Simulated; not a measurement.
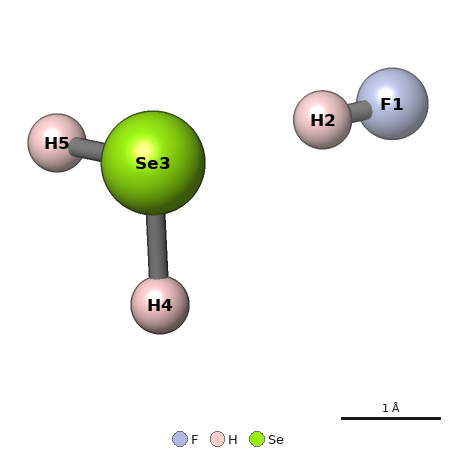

(Drawn from a calculation with the program.)

Orthographic view. Atoms fade into the background with distance from the viewer. Geometry: a pair of rigid molecules at a changed separation.

Give the distance matrix in Å.

| atom | F1 | H2 | Se3 | H4 | H5 |
| --- | --- | --- | --- | --- | --- |
| F1 | 0.00 |  |  |  |  |
| H2 | 0.93 | 0.00 |  |  |  |
| Se3 | 3.17 | 2.24 | 0.00 |  |  |
| H4 | 3.53 | 2.72 | 1.47 | 0.00 |  |
| H5 | 3.53 | 2.72 | 1.47 | 2.10 | 0.00 |

Run time: the PBE-D4/def2-TZVPPD run behind this (5 atoms in its input) took 0.85 s of wall time on 2 threads of Intel Xeon Platinum 8488C. The host was shared, and the program was a development build.
